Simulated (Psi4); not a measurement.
**Single-point calculation, with input and output: Cl2**

System: Cl2, SMILES ClCl.
Method: CEPA(0)/DZ, RHF (Psi4 1.11).

The geometry comes from this level: GFN2-xTB.

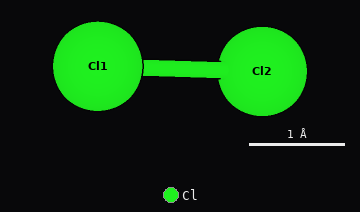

Fig. 1: The structure as given in the input (ball-and-stick view, seen at an oblique angle; atoms are numbered from 1 in the order of the input).

**The input (calc.py)**
```python
import psi4

psi4.set_memory(1600000000)
psi4.set_num_threads(1)
psi4.core.set_output_file('psi4.out', False)

mol = psi4.geometry("""
0 1
Cl     0.859850    -0.286310     0.440860
Cl    -0.859850     0.286310    -0.440860
no_reorient
no_com
""")

psi4.set_options(dict(basis='DZ', reference='rhf', scf_type='disk_df', freeze_core=True, orbital_optimizer_package='ooo'))

e_tot, wfn = psi4.energy("cepa(0)", molecule=mol, return_wfn=True)
print('E =', round(e_tot, 9))
```

Hardware: 1 thread of Intel Xeon (Granite Rapids), 16 GiB of memory available, shared host.

Launched with:
```bash
python calc.py
```

**What the program printed**
```
=> Loading Basis Set <=

    Name: DZ
    Role: ORBITAL
    Keyword: BASIS

         ---------------------------------------------------------
                                   SCF
                              RHF Reference
                        1 Threads,   1525 MiB Core
         ---------------------------------------------------------

  ==> Geometry <==

    Molecular point group: ci
    Full point group: D_inf_h

    Geometry (in Angstrom), charge = 0, multiplicity = 1:

       Center              X                  Y                   Z               Mass
    ------------   -----------------  -----------------  -----------------  -----------------
         CL           0.859850000000    -0.286310000000     0.440860000000    34.968852682000
         CL          -0.859850000000     0.286310000000    -0.440860000000    34.968852682000

  Running in ci symmetry.

  Rotational constants: A = ************  B =      0.23732  C =      0.23732 [cm^-1]
  Rotational constants: A = ************  B =   7114.62349  C =   7114.62349 [MHz]
  Nuclear repulsion =   75.873834115185872

  Charge       = 0
  Multiplicity = 1
  Electrons    = 34
  Nalpha       = 17
  Nbeta        = 17

  ==> Algorithm <==

  SCF Algorithm Type is DISK_DF.
  DIIS enabled.
  MOM disabled.
  Fractional occupation disabled.
  Guess Type is SAD.
  Energy threshold   = 1.00e-08
  Density threshold  = 1.00e-08
  Integral threshold = 1.00e-12

  ==> Primary Basis <==

  Basis Set: DZ
    Blend: DZ
    Number of shells: 20
    Number of basis functions: 36
    Number of Cartesian functions: 36
    Spherical Harmonics?: false
    Max angular momentum: 1

   => Loading Basis Set <=

    Name: (DZ AUX)
    Role: JKFIT
    Keyword: DF_BASIS_SCF

  ==> Integral Setup <==

  ==> DiskDFJK: Density-Fitted J/K Matrices <==

    J tasked:                  Yes
    K tasked:                  Yes
    wK tasked:                  No
    Integrals threads:           1
    Memory [MiB]:             1144
    Algorithm:                Core
    Integral Cache:           NONE
    Schwarz Cutoff:          1E-12
    Fitting Condition:       1E-10

   => Auxiliary Basis Set <=

  Basis Set: (DZ AUX)
    Blend: DEF2-UNIVERSAL-JKFIT
    Number of shells: 76
    Number of basis functions: 310
    Number of Cartesian functions: 310
    Spherical Harmonics?: false
    Max angular momentum: 4

  Minimum eigenvalue in the overlap matrix is 3.2504959920E-02.
  Reciprocal condition number of the overlap matrix is 1.0636696264E-02.
    Using symmetric orthogonalization.

  ==> Pre-Iterations <==

  SCF Guess: Superposition of Atomic Densities via on-the-fly atomic UHF (no occupation information).

   -------------------------
    Irrep   Nso     Nmo
   -------------------------
     Ag        18      18
     Au        18      18
   -------------------------
    Total      36      36
   -------------------------

  ==> Iterations <==

                           Total Energy        Delta E     RMS |[F,P]|

   @DF-RHF iter SAD:  -918.68862933000275   -9.18689e+02   0.00000e+00
   @DF-RHF iter   1:  -918.83804780083153   -9.18838e+02   6.55908e-03 ADIIS+DIIS
   @DF-RHF iter   2:  -918.84952765291291   -1.14799e-02   9.46523e-04 ADIIS+DIIS
   @DF-RHF iter   3:  -918.84993209749905   -4.04445e-04   2.20395e-04 ADIIS+DIIS
   @DF-RHF iter   4:  -918.84995475651385   -2.26590e-05   2.09998e-05 DIIS
   @DF-RHF iter   5:  -918.84995488548657   -1.28973e-07   3.79303e-06 DIIS
   @DF-RHF iter   6:  -918.84995488765333   -2.16676e-09   5.18207e-07 DIIS
   @DF-RHF iter   7:  -918.84995488774291   -8.95852e-11   8.96225e-08 DIIS
   @DF-RHF iter   8:  -918.84995488774541   -2.50111e-12   1.13041e-08 DIIS
   @DF-RHF iter   9:  -918.84995488774712   -1.70530e-12   1.75939e-09 Converged
  Energy and wave function converged.

  ==> Post-Iterations <==

    Orbital Energies [Eh]
    ---------------------

    Doubly Occupied:

       1Ag  -104.912648     1Au  -104.912646     2Ag   -10.633983
       2Au   -10.633885     3Ag    -8.100420     3Au    -8.100275
       4Au    -8.094852     5Au    -8.094852     4Ag    -8.094845
       5Ag    -8.094845     6Ag    -1.236184     6Au    -1.028808
       7Ag    -0.575302     7Au    -0.575259     8Au    -0.575259
       8Ag    -0.458540     9Ag    -0.458540

    Virtual:

       9Au     0.014668    10Ag     0.727952    10Au     0.799228
      11Au     0.822049    12Au     0.822049    11Ag     0.895801
      12Ag     0.895801    13Au     0.948763    13Ag     0.973412
      14Ag     6.328746    14Au     6.425883    15Au     6.425883
      15Ag     6.471217    16Ag     6.471217    16Au     6.575265
      17Ag     9.177844    17Au     9.316702    18Ag   221.672205
      18Au   221.819950

    Final Occupation by Irrep:
             Ag    Au
    DOCC [     9,    8 ]
    NA   [     9,    8 ]
    NB   [     9,    8 ]

  @DF-RHF Final Energy:  -918.84995488774621

   => Energetics <=

    Nuclear Repulsion Energy =             75.8738341151858720
    One-Electron Energy =               -1420.2852905539095900
    Two-Electron Energy =                 425.5615015509774821
    Total Energy =                       -918.8499548877462075

Computation Completed

Properties will be evaluated at   0.000000,   0.000000,   0.000000 [a0]

Properties computed using the SCF density matrix

 Multipole Moments:

 ------------------------------------------------------------------------------------
     Multipole            Electronic (a.u.)      Nuclear  (a.u.)        Total (a.u.)
 ------------------------------------------------------------------------------------

 L = 1.  Multiply by 2.5417464519 to convert [e a0] to [Debye]
 Dipole X            :          0.0000000            0.0000000            0.0000000
 Dipole Y            :          0.0000000            0.0000000            0.0000000
 Dipole Z            :          0.0000000            0.0000000            0.0000000
 Magnitude           :                                                    0.0000000

 ------------------------------------------------------------------------------------

	total time  =          1 seconds =       0.02 minutes
 MINTS: Wrapper to libmints.

   Calculation information:
      Number of threads:                 1
      Number of atoms:                   2
      Number of AO shells:              20
      Number of SO shells:              10
      Number of primitives:             40
      Number of atomic orbitals:        36
      Number of basis functions:        36

      Number of irreps:                  2
      Integral cutoff                 1.00e-12
      Number of functions per irrep: [  18   18 ]

 OEINTS: Overlap, kinetic, potential, dipole, and quadrupole integrals
         stored in file 35.

      Computing two-electron integrals...done
      Computed 111303 non-zero two-electron integrals.
        Stored in file 33.

        ==> Transform all two-electron integrals <==

	Presorting SO-basis two-electron integrals.
	Sorting File: SO Ints (nn|nn) nbuckets = 1
	Constructing frozen core operators
	Starting first half-transformation.
	Sorting half-transformed integrals.
	First half integral transformation complete.
	Starting second half-transformation.
	Two-electron integral transformation complete.

	total time  =          0 seconds =       0.00 minutes

        **********************************************************
        *                                                        *
        *                   CCSD Integral Sort                   *
        *                                                        *
        **********************************************************

        CC integral sort will use                      1.65 mb

        Number of (ab|cd) temporary files:                2
        Number of (ab|ci) temporary files:                3
        Starting temporary file number:                 270

        Initial sort........done.

        Sort (IJ|KL)........done.
        Sort (IJ|KA) 1/2....done.
        Sort (IJ|KA) 2/2....done.
        Sort (IA|JB)........done.
        Sort (IJ|AB)........done.
        Sort (IA|BC) 1/3....done.
        Sort (IA|BC) 2/3....done.
        Sort (IA|BC) 3/3....done.
        Sort (AB|CD) 1/2....done.
        Sort (AB|CD) 2/2....done.

	total time  =          0 seconds =       0.00 minutes

        *******************************************************
        *                                                     *
        *                       CEPA(0)                       *
        *        Coupled Electron Pair Approximation          *
        *                  (Linearized CCSD)                  *
        *                                                     *
        *                                                     *
        *******************************************************

  ==> Input parameters <==

        Freeze core orbitals?                 yes
        Use frozen natural orbitals?           no
        r_convergence:                  1.000e-07
        e_convergence:                  1.000e-06
        Number of DIIS vectors:                 8
        Number of frozen core orbitals:        10
        Number of active occupied orbitals:     7
        Number of active virtual orbitals:     19
        Number of frozen virtual orbitals:      0

  ==> Memory <==

        available memory =                           1525.88 mb
        minimum memory requirements for QCISD =         0.41 mb
        (T) algorithm:                                  0.33 mb (low-memory)
        memory requirements for QCISD(T) =              0.33 mb

  ==> Define tiling <==

        v(ab,cd) diagrams will be evaluated in   1 blocks.
        v(ab,ci) diagrams will be evaluated in   1 blocks over ov2.
        v(ab,ci) diagrams will be evaluated in   1 blocks over ov.

  Allocate cpu memory (     0.78 mb).....done.
  Initialize cpu memory..................done.

  Begin CEPA(0) iterations

   Iter  DIIS          Energy       d(Energy)          |d(T)|     time
      0   0 1   -0.1023252363   -0.1023252363    0.1848733005        0
      1   1 1   -0.1114167995   -0.0090915632    0.0398350590        0
      2   2 1   -0.1160420971   -0.0046252976    0.0186680932        0
      3   3 1   -0.1171136547   -0.0010715575    0.0046742040        0
      4   4 1   -0.1171843563   -0.0000707017    0.0019148952        0
      5   5 1   -0.1171953563   -0.0000110000    0.0009881083        0
      6   6 1   -0.1171989723   -0.0000036160    0.0003869096        0
      7   7 1   -0.1171995942   -0.0000006219    0.0000877413        0
      8   8 1   -0.1171996251   -0.0000000309    0.0000215767        0
      9   8 2   -0.1171996268   -0.0000000016    0.0000053602        0
     10   8 3   -0.1171996269   -0.0000000001    0.0000012031        0
     11   8 4   -0.1171996269   -0.0000000000    0.0000002291        0
     12   8 5   -0.1171996269   -0.0000000000    0.0000000681        0

  CEPA(0) iterations converged!

  CEPA(0) variational energy:      -0.117199626862
  CEPA(0) transition energy:       -0.117199628389

        OS SCS-MP2 correlation energy:          -0.095613562406
        SS SCS-MP2 correlation energy:          -0.007549089219
        SCS-MP2 correlation energy:             -0.103162651626
      * SCS-MP2 total energy:                 -918.953117539372

        OS MP2 correlation energy:              -0.079677968672
        SS MP2 correlation energy:              -0.022647267658
        MP2 correlation energy:                 -0.102325236330
      * MP2 total energy:                     -918.952280124076

        OS CEPA(0) correlation energy:          -0.096772675519
        SS CEPA(0) correlation energy:          -0.020426952870
        CEPA(0) correlation energy:             -0.117199626862
      * CEPA(0) total energy:                 -918.967154514608

  Total time for CEPA(0) iterations:       0.01 s (user)
                                        0.04 s (system)
                                           0 s (total)

  Time per iteration:                   0.00 s (user)
                                        0.00 s (system)
                                        0.00 s (total)

	total time  =          0 seconds =       0.00 minutes
```

**Standard output**
```
E = -918.967154515
```

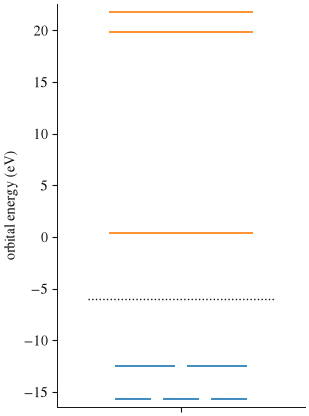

Fig. 2: Orbital energies near the frontier (SCF reference); the dotted line parts filled from empty levels, and levels within 0.02 eV of each other stand side by side. Highest filled −12.48 eV, lowest empty 0.40 eV, 12.88 eV apart.

**Results in brief**

| quantity | value |
| --- | --- |
| outcome | converged |
| total energy | −918.967155 hartree |
| SCF energy | −918.849955 hartree |
| MP2 energy | −918.952280 hartree |
| correlation energy | −0.117200 hartree |
| basis functions | 36 |
| HOMO of the SCF reference | −12.48 eV |
| LUMO of the SCF reference | 0.40 eV |
| wall time | 1.1 s |
| peak memory | 0.16 GiB |

Settings chosen away from the usual ones: orbital_optimizer_package set to ooo.
